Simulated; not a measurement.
# CH₅OSi (doublet): what the fields show

The calculation's input:

```
crystal:
  periodic: [false, false, false]
  atoms:
    - { symbol: C, position_ang: [-0.299, 0.8959, 0.3206] }
    - { symbol: O, position_ang: [-0.9386, -0.3334, 0.0782] }
    - { symbol: Si, position_ang: [0.0143, -1.5735, -0.4422] }
    - { symbol: H, position_ang: [0.1688, 1.3568, -0.6123] }
    - { symbol: H, position_ang: [0.4075, 0.8859, 1.0861] }
    - { symbol: H, position_ang: [-1.1368, 1.6422, 0.632] }
    - { symbol: H, position_ang: [-0.478, -2.0656, -1.766] }
    - { symbol: H, position_ang: [-0.20842, -2.77108, 0.49698] }
magnetization:
  spin_polarized: true
  initial_magnetization: 1
basis:
  gaussian: { orbitals: def2-SVPD }
hamiltonian:
  xc: b3lyp
relax:
  f_tol: 0.015
  max_steps: 40
output:
  orbitals: {}
```

Launched as:

```sh
dft run input.yaml --threads 2 --pin off --max-ram 3072MiB --backend cpu --events-out ev --progress --plain --runs-dir out
```

The fields are those of the relaxed geometry.

All numbers below come from an electronic-structure code, UKS B3LYP/def2-SVPD.

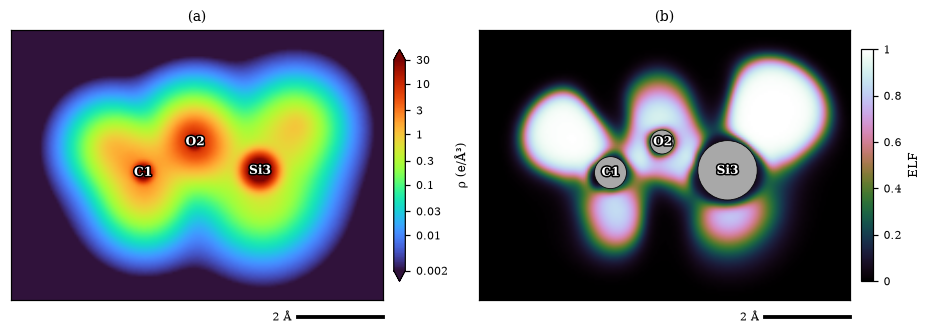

Figure 1. (a) electron density; (b) ELF on the plane of atoms C1, O2 and Si3. Grey discs cover the atomic cores in the ELF map.

### Read the bonding off the picture.

The section cuts through C, O and Si sites. C–O (1.42 Å): ρ at the midpoint is about 2 e/Å³, with its minimum of 1.7 e/Å³ about 0.5 Å from C; the ELF peaks at about 0.90 between the atoms: a shared but strongly polarised pair. Si–O (1.68 Å): ρ is about 1 e/Å³ halfway; the ELF peaks at about 0.90 between the atoms; a polar covalent bond. The ELF also peaks beside O2, away from the bonds: non-bonding electrons, paired or unpaired.

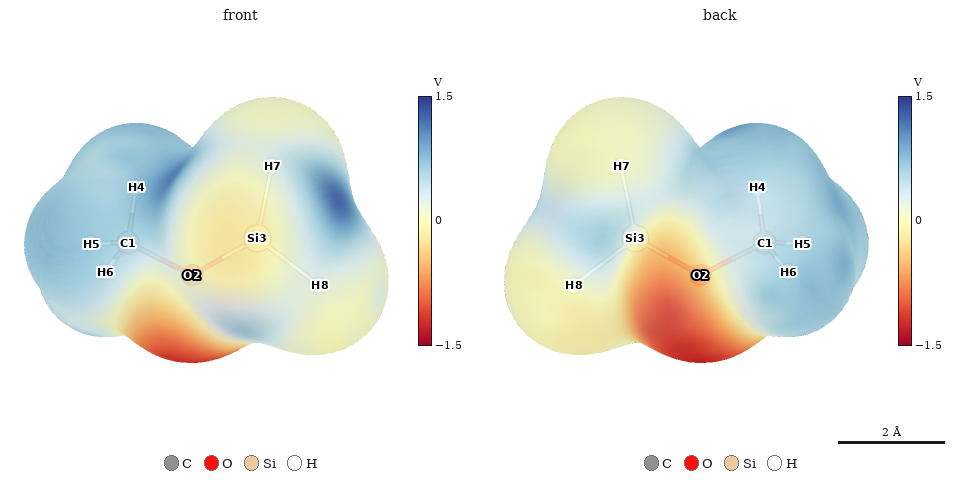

Figure 2. The electrostatic potential painted on the density surface at 0.002 e/bohr³, seen from the front and from behind; the colour scale runs from red (negative) to blue (positive).

### Which sites attract a positive test charge, and which a negative one?

A positive charge is drawn to the negative regions and a negative charge to the positive ones. The most negative region (about −1.2 V) lies over O2, the most positive (about +1.2 V) over Si3. O2 is a likely acceptor of a hydrogen bond.

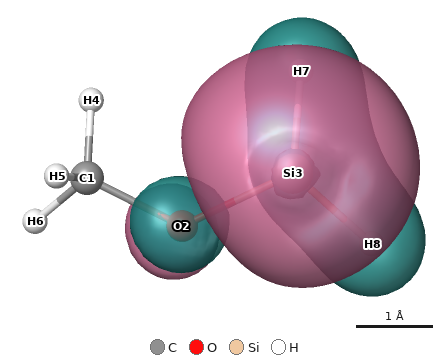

Figure 3. One frontier orbital at ±0.1 Å⁻³ᐟ² (teal and pink are the two phases), seen across its widest extent.

### Which orbital is it: HOMO (β) or LUMO (β)?

The LUMO (β), at −2.61 eV. By Hirshfeld shares it lies mainly on Si3 (about 75 %), O2 (about 10 %), H7 (about 5 %) and H8 (about 5 %).

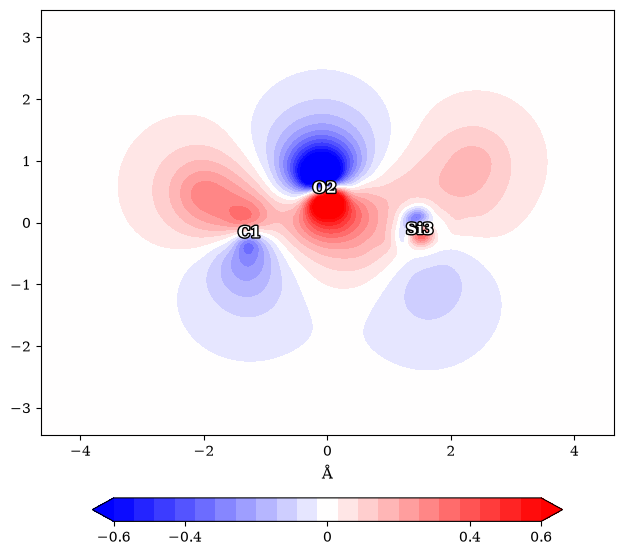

Figure 4. The HOMO−1 (β) on the plane of atoms C1, O2 and Si3 (values in Å⁻³ᐟ²; the overall sign is arbitrary).

### Describe this orbital and give its energy.

Its weight (Hirshfeld) is mainly on O2 (about 45 %), Si3 (about 15 %), C1 (about 15 %), H7 (about 10 %) and H6 (about 5 %). Its energy is −8.68 eV.

Timing: the B3LYP/def2-SVPD relaxation behind this (8 atoms in its input) needed 55 s on 2 threads of Arm Neoverse V1, with a peak memory of 0.22 GiB. The host was shared, so the time is rough. The program was a development build.
